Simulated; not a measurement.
```yaml
crystal:
  periodic: [false, false, false]
  atoms:
    - {symbol: Sb, position_ang: [-0.784300, -0.972600, -0.545600]}
    - {symbol: Te, position_ang: [0.172400, 1.566500, -0.992200]}
    - {symbol: H, position_ang: [-1.189500, -0.605500, 1.131100]}
    - {symbol: H, position_ang: [0.715700, -1.517800, -0.056100]}
    - {symbol: H, position_ang: [1.041300, 1.564500, 0.472500]}
basis:
  gaussian: {orbitals: def2-TZVPP}
correlation: {method: ccsd_t}
output: {forces: true}
```

Geometry: atoms displaced at random (about 0.03 Å) from a stationary point of GFN2-xTB.

Work out the structure from the coordinates.

It has 5 atoms: 3 hydrogen, 1 antimony and 1 tellurium (H3SbTe). SMILES: `[SbH2][TeH]`. Coordination: 1 Sb trigonal pyramidal; 1 Te bent.

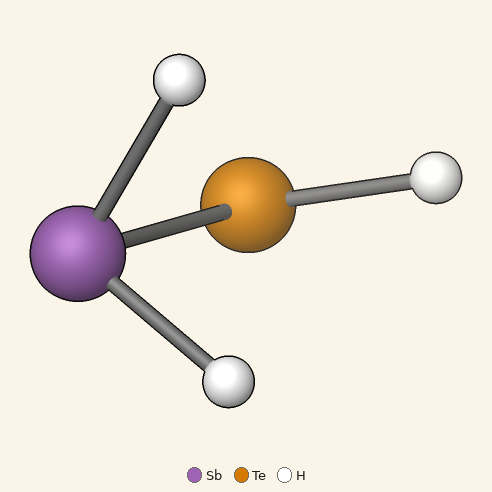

Simulated data, not a measurement (program: the program).

Run time: the CCSD(T)/def2-TZVPP run behind this (5 atoms in its input) took 1.8 min on 4 threads (processor not recorded). The program was a development build.
